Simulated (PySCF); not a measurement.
Consider C₃H₁₁ClSi₃.

The calculation's input:

```
{"job": {"kind": "nmr", "xc": "PBE0", "basis": "pcSseg-1"}, "charge": 0, "multiplicity": 1}
Si    -1.383916     2.039358    -0.786683
C     -0.472791     0.383116    -0.675781
C     -1.366302    -0.873828    -0.576660
C     -0.577544    -1.691523     0.460400
Si     0.483393    -0.155900     0.907299
Si     2.789139    -0.283216     0.899102
Cl     3.519579    -0.402826    -0.986105
H     -2.264981     2.182168     0.375549
H     -0.401423     3.125446    -0.804606
H     -2.196261     2.087890    -2.006138
H      0.186530     0.295233    -1.544338
H     -1.501124    -1.384740    -1.530152
H     -2.354643    -0.622402    -0.191731
H     -0.013790    -2.496484    -0.008453
H     -1.196567    -2.137134     1.235395
H     -0.018090     0.498710     2.130554
H      3.328999    -1.449836     1.601701
H      3.431034     0.892285     1.488991
```

Command:

```sh
OMP_NUM_THREADS=1 python probes_run.py task.json out
```

Geometry: GFN2-xTB.

Level of theory: PBE0/pcSseg-1, SCF density, gas phase, non-relativistic (PySCF).

Q: What can the converged electron density and electron localisation function tell about the bonding?

A: Si–Si (2.31 Å): ρ is about 0.68 e/Å³ halfway; the ELF peaks at about 1 between the atoms (localised, covalent bonding).
C–H (1.09 Å): the density is about 2 e/Å³ at the midpoint; the ELF climbs to about 1 towards the hydrogen, as it does in any bond to H (an ordinary covalent bond to hydrogen).
Si–H (1.48 Å): the density is about 0.78 e/Å³ at the midpoint; the ELF climbs to about 1 towards the hydrogen.

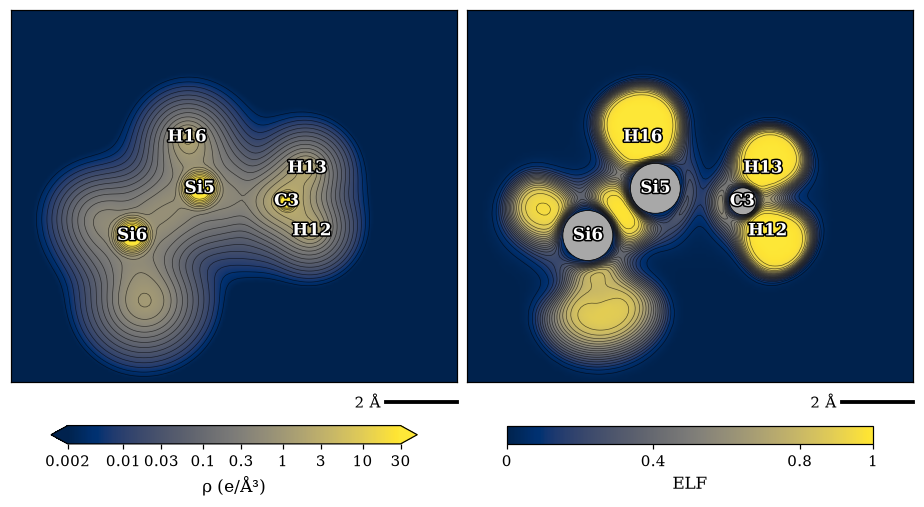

Computed electron density and electron localisation function on the plane of atoms H12, C3 and H13, in this order. Grey discs cover the atomic cores in the ELF map. 

Time and hardware: the PBE0/pcSseg-1 NMR shielding run behind this (18 atoms in its input) took 81 s of wall time on one thread of Arm Neoverse N1, with a peak memory of 0.9 GiB. The host was shared, so the time is rough.
